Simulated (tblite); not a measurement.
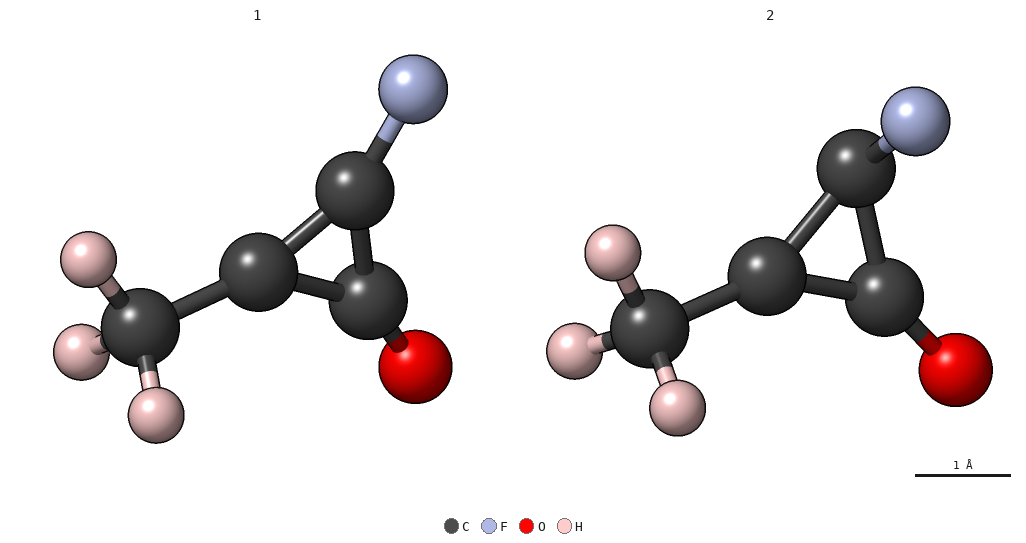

Two geometries of C4H3FO (charge +1, multiplicity 2), drawn at one scale. One is the start of a relaxation, the other its converged end. The picture is a ball-and-stick view, seen from a free direction.

All numbers below come from GFN2-xTB geometry optimisation, gas phase (tblite 0.8.0). 

Which geometry has the lower energy?

Structure 1 is the relaxed one. The largest move after the best rigid fit is that of the F atom, 0.52 Å. Largest moves by element: F 0.52 Å, C 0.50 Å, O 0.30 Å, H 0.26 Å. Some distances before and after: C–C 1.497 → 1.329 Å, C–F 1.382 → 1.275 Å, C–O 1.255 → 1.164 Å, C–C 1.487 → 1.432 Å. Bond angles that change, for instance: C–C–F 113.9° → 153.4°, F–C–C 121.3° → 140.8°, C–C–C 149.1° → 139.1°. The energy falls by 1.949 eV in 36 geometry steps. The run took 0.1 s on 1 thread of Arm Neoverse V2 (shared host).
